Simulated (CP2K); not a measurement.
# CH6N2Si (SMILES [H]/N=C/N[SiH3]) at MNDOD

Aim: the energy change on altering one bond length of CH6N2Si at MNDOD, from 2 runs. 

The calculation is run with CP2K 2026.2.

3 further runs of the same task are left out: 1 that didn't finish, 2 set aside as unsound or not needed.

## 1. The molecule

The species is CH6N2Si (10 atoms), meant as a singlet with charge 0. SMILES: `[H]/N=C/N[SiH3]`. Geometry: relaxed at GFN2-xTB. This is one conformer, not always the lowest.

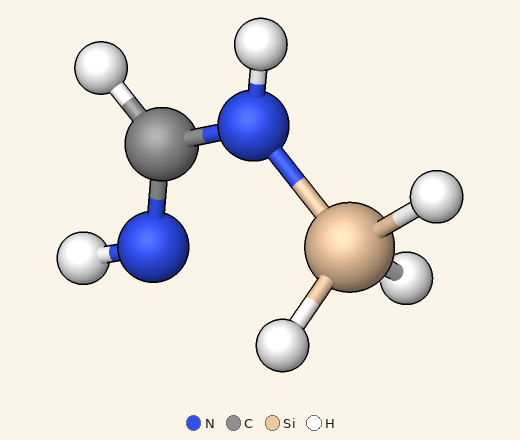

The structure, seen from a chosen angle (nitrogen blue, carbon grey, silicon light orange, hydrogen white).

## 2. A single-point energy at MNDOD

Contents of qs.inp:

```
&FORCE_EVAL
  METHOD QS
  &DFT
    &QS
      METHOD MNDOD
      EPS_DEFAULT 1.0E-10
      &SE
        &COULOMB
          CUTOFF [angstrom] 50
          RC_RANGE [angstrom] 0
        &END
        &EXCHANGE
          CUTOFF [angstrom] 50
          RC_RANGE [angstrom] 0
        &END
      &END
    &END
    &POISSON
      PERIODIC NONE
      POISSON_SOLVER ANALYTIC
    &END
    &SCF
      SCF_GUESS ATOMIC
      EPS_SCF 1.0E-07
      MAX_SCF 150
      ADDED_MOS 8
      &DIAGONALIZATION
        ALGORITHM STANDARD
      &END
      &MIXING
        METHOD DIRECT_P_MIXING
        ALPHA 0.4
      &END
    &END
    &PRINT
      &MOMENTS
        PERIODIC F
        REFERENCE COM
        MAX_MOMENT 1
      &END
      &MO ON
        ENERGIES T
        OCCUPATION_NUMBERS T
        NDIGITS 6
        &EACH
          QS_SCF 0
        &END
        ADD_LAST NUMERIC
      &END
      &HIRSHFELD OFF
      &END
    &END
  &END
  &SUBSYS
    &CELL
      ABC 19.8 20.1 18.4
      PERIODIC NONE
    &END
    &COORD
      N      8.705090    10.651630     8.358080
      C      9.887710    11.102050     8.322770
      N     10.876220    10.283540     8.723830
      Si    10.381060     8.686620     9.240890
      H      7.981070    11.290500     8.048610
      H     10.191160    12.106940     7.993090
      H     11.818930    10.632160     8.705270
      H      9.759320     7.993060     8.120750
      H      9.516200     8.809840    10.406910
      H     11.671730     8.080960     9.595610
    &END
  &END
&END
&GLOBAL
  PROJECT_NAME qs
  RUN_TYPE ENERGY
  PRINT_LEVEL MEDIUM
&END
```

The run is started by

```sh
OMP_NUM_THREADS=1 cp2k.psmp -i qs.inp > qs.out 2>&1
```

The log of the run:

```text
CP2K| version string:                                       CP2K version 2026.2
[...]
 GLOBAL| Method name                                                        CP2K
[...]
 GLOBAL| Run type                                                         ENERGY
[...]
                             - Atoms:                                         10
[...]
                             - Spherical basis functions:                     27
[...]
 Number of electrons:                                                         24
[...]
     1 P_Mix/Diag. 0.40E+00    0.0     0.73977802       -19.1222763306 -1.91E+01
[...]
    21 DIIS/Diag.  0.55E-07    0.0     0.00000008       -26.2151166241  4.26E-14
  *** SCF run converged in    21 steps ***
  Core-core repulsion energy [eV]:                           1535.75752365279141
  Core Hamiltonian energy [eV]:                             -1119.75442770443669
  Two-electron integral energy [eV]:                        -2258.70539450187925
  Electronic energy [eV]:                                   -2249.10712495537609
  Total energy [eV]:                                         -713.34960130258503
  Atomic reference energy [eV]:                               714.34964333451057
  Heat of formation [kcal/mol]:                                23.06151893828909
[...]
 SE_DIPOLE| Moment [Debye]         -1.41597336      -2.65259521       0.80207117
 SE_DIPOLE| Derivative [a.u.]       0.00000000       0.00000000       0.00000000
 ENERGY| Total FORCE_EVAL ( QS ) energy [hartree]            -26.215116624093007
[...]
```

It took 0.44 s on 1 thread of Arm Neoverse N1, shared host; peak memory 0.14 GiB.

## 3. The distorted shape

Contents of mol.inp:

```
&FORCE_EVAL
  METHOD QS
  &DFT
    CHARGE 0
    MULTIPLICITY 1
    &QS
      METHOD MNDOD
      EPS_DEFAULT 1.0E-10
      &SE
        &COULOMB
          CUTOFF [angstrom] 50
          RC_RANGE [angstrom] 0
        &END COULOMB
        &EXCHANGE
          CUTOFF [angstrom] 50
          RC_RANGE [angstrom] 0
        &END EXCHANGE
      &END SE
    &END QS
    ! isolated system
    &POISSON
      PERIODIC NONE
      POISSON_SOLVER ANALYTIC
    &END POISSON
    &SCF
      SCF_GUESS ATOMIC
      EPS_SCF 1.0E-07
      MAX_SCF 150
      ADDED_MOS 8
      &DIAGONALIZATION
        ALGORITHM STANDARD
      &END DIAGONALIZATION
      &MIXING
        METHOD DIRECT_P_MIXING
        ALPHA 0.4
      &END MIXING
    &END SCF
    ! extra output
    &PRINT
      &MOMENTS
        PERIODIC F
        REFERENCE COM
        MAX_MOMENT 1
      &END MOMENTS
      &MO ON
        ENERGIES T
        OCCUPATION_NUMBERS T
        NDIGITS 6
        &EACH
          QS_SCF 0
        &END EACH
        ADD_LAST NUMERIC
      &END MO
      &HIRSHFELD OFF
      &END HIRSHFELD
    &END PRINT
  &END DFT
  ! structure
  &SUBSYS
    ! box in angstrom
    &CELL
      ABC [angstrom] 19.8 20.2 18.4
      PERIODIC NONE
    &END CELL
    &COORD
      N      8.705090    10.736310     8.358080
      C      9.887710    11.186730     8.322770
      N     10.876220    10.368220     8.723830
      Si    10.381060     8.771300     9.240890
      H      7.981070    11.375180     8.048610
      H     10.191160    12.191620     7.993090
      H     11.818930    10.716840     8.705270
      H      9.697143     8.008380     8.008730
      H      9.516200     8.894520    10.406910
      H     11.671730     8.165640     9.595610
    &END COORD
  &END SUBSYS
&END FORCE_EVAL
&GLOBAL
  PROJECT mol
  RUN_TYPE ENERGY
  PRINT_LEVEL MEDIUM
&END GLOBAL
```

The run is started by

```sh
OMP_NUM_THREADS=1 cp2k.psmp -i mol.inp > mol.out 2>&1
```

The log of the run:

```text
CP2K| version string:                                       CP2K version 2026.2
[...]
 GLOBAL| Method name                                                        CP2K
[...]
 GLOBAL| Run type                                                         ENERGY
[...]
                             - Atoms:                                         10
[...]
                             - Spherical basis functions:                     27
[...]
 Number of electrons:                                                         24
[...]
     1 P_Mix/Diag. 0.40E+00    0.0     0.73971645       -19.1588583674 -1.92E+01
[...]
    21 DIIS/Diag.  0.53E-07    0.0     0.00000007       -26.2047703065 -1.42E-14
  *** SCF run converged in    21 steps ***
  Core-core repulsion energy [eV]:                           1530.75103624550820
  Core Hamiltonian energy [eV]:                             -1119.24177871276379
  Two-electron integral energy [eV]:                        -2249.15464243424412
  Electronic energy [eV]:                                   -2243.81909992988585
  Total energy [eV]:                                         -713.06806368437776
  Atomic reference energy [eV]:                               714.34964333451057
  Heat of formation [kcal/mol]:                                29.55393116382831
[...]
 SE_DIPOLE| Moment [Debye]         -1.50409908      -2.79338785       0.61741331
 SE_DIPOLE| Derivative [a.u.]       0.00000000       0.00000000       0.00000000
 ENERGY| Total FORCE_EVAL ( QS ) energy [hartree]            -26.204770306548433
[...]
```

Run time: 0.44 s. Hardware: 1 thread of Arm Neoverse N1, shared host; peak memory 0.14 GiB.

## 4. Outcome

At MNDOD:

| quantity | value |
| --- | --- |
| first shape: total energy | -26.21512 Eh |
| first shape: dipole moment | 3.11 D |
| first shape: HOMO energy | -10.52 eV |
| first shape: LUMO energy | 1.24 eV |
| first shape: HOMO–LUMO gap | 11.76 eV |
| first shape: heat of formation | 23.1 kcal/mol |
| distorted shape: total energy | -26.20477 Eh |
| distorted shape: dipole moment | 3.23 D |
| distorted shape: HOMO energy | -10.55 eV |
| distorted shape: LUMO energy | 1.21 eV |
| distorted shape: HOMO–LUMO gap | 11.75 eV |
| distorted shape: heat of formation | 29.6 kcal/mol |
| energy change with the Si4–H8 bond stretched from 1.457 to 1.603 Å | 0.282 eV |

What this shows: With the Si4–H8 bond stretched from 1.457 to 1.603 Å the energy rises by 0.28 eV (6.5 kcal/mol). The first shape isn't relaxed at this level, so the change isn't measured from a minimum.
